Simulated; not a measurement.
## Electronic structure of C$_{2}$H$_{9}$GeN (SMILES C[CH2][GeH2][NH2]) in real space

Input

```
crystal:
  periodic: [false, false, false]
  atoms:
    - {symbol: C, position_ang: [-1.428259, -0.262555, 0.821515]}
    - {symbol: C, position_ang: [-0.225894, -1.045444, 0.314378]}
    - {symbol: Ge, position_ang: [1.299403, 0.108096, -0.137196]}
    - {symbol: N, position_ang: [0.913767, 1.413581, -1.383955]}
    - {symbol: H, position_ang: [-1.774869, 0.460684, 0.077958]}
    - {symbol: H, position_ang: [-1.188799, 0.294935, 1.731447]}
    - {symbol: H, position_ang: [-2.271545, -0.918829, 1.053571]}
    - {symbol: H, position_ang: [-0.486005, -1.620519, -0.579581]}
    - {symbol: H, position_ang: [0.112510, -1.769827, 1.061883]}
    - {symbol: H, position_ang: [1.765388, 0.862887, 1.123910]}
    - {symbol: H, position_ang: [2.448448, -0.732820, -0.725709]}
    - {symbol: H, position_ang: [0.599239, 1.062530, -2.277938]}
    - {symbol: H, position_ang: [0.257215, 2.112482, -1.065285]}
basis:
  gaussian: {orbitals: def2-TZVPP}
hamiltonian: {xc: pbe0, dispersion: d4}
output: {orbitals: {seedname: orbitals}}
```

Run with:

```sh
dft run in.yaml --threads 4 --pin off --events-out ev --progress --plain --max-ram 10444MiB
```

Geometry: PBE0-D4/def2-TZVP.

Level of theory: RKS PBE0-D4/def2-TZVPP.

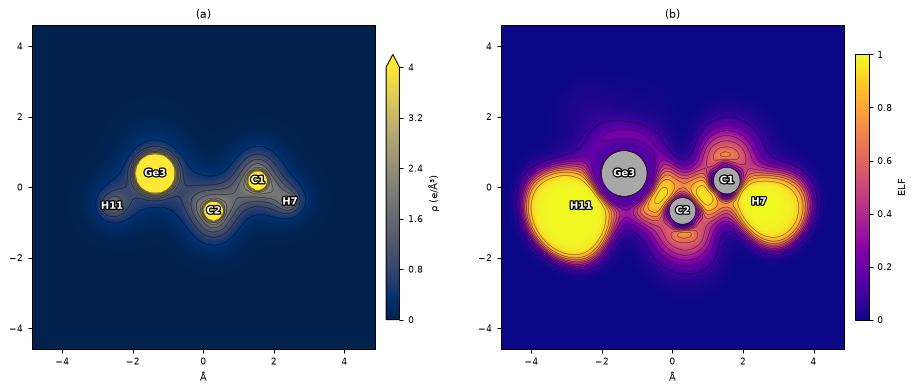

Figure 1. (a) total electron density; (b) electron localisation function on the plane of atoms C1, C2 and Ge3. Grey discs cover the atomic cores in the ELF map.

Q: Describe what can be read from this map.

A: The section cuts through C, Ge and H sites.
C–C (1.52 Å): the density is about 1.6 e/Å³ at the midpoint; the ELF peaks at about 0.95 between the atoms (localised, covalent bonding).
C–Ge (1.96 Å): ρ is about 0.87 e/Å³ halfway; the ELF peaks at about 0.95 in the valence shell of C, 0.7 Å from its nucleus, and is about 0.70 at the midpoint.
C–H (1.09 Å): the density is about 2 e/Å³ at the midpoint; the ELF climbs to about 1 towards the hydrogen, as it does in any bond to H (an ordinary covalent bond to hydrogen).
Ge–H (1.54 Å): ρ at the midpoint is about 1.1 e/Å³; the ELF climbs to about 1 towards the hydrogen.

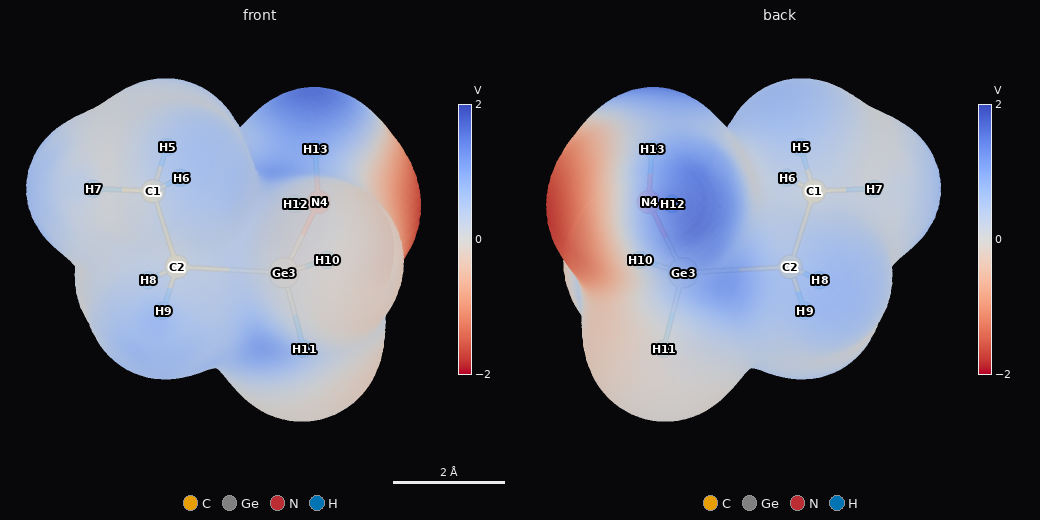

Figure 2. The electrostatic potential painted on the density surface at 0.002 e/bohr³, seen from the front and from behind; red is negative and blue positive.

Q: Describe the electrostatic potential map.

A: The most negative region (about −1.7 V) lies over N4, the most positive (about +1.6 V) over H12 and H13. N4 is a likely acceptor of a hydrogen bond.

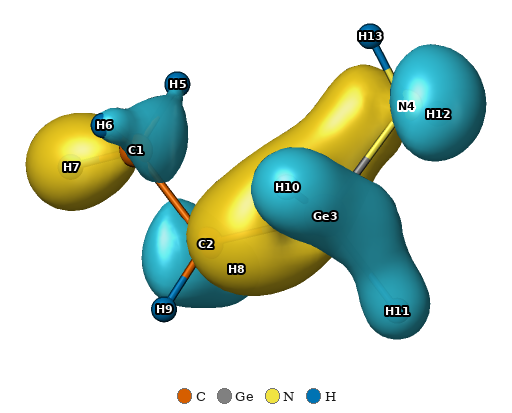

Figure 3. The HOMO−1 at ±0.15 Å⁻³ᐟ² (yellow and cyan are the two phases), seen at a tilt.

Q: Describe this orbital and give its energy.

A: By Hirshfeld shares it lies mainly on Ge3 (about 25 %), N4 (about 20 %), C2 (about 20 %), C1 (about 10 %), H7 (about 5 %) and H10 (about 5 %). Its energy is −8.63 eV.

Time and hardware: the PBE0-D4/def2-TZVPP single point behind this (13 atoms in its input) took 4 s (wall time) on 4 threads of Arm Neoverse V1. The host was shared, so the time is rough. The program was a development build.
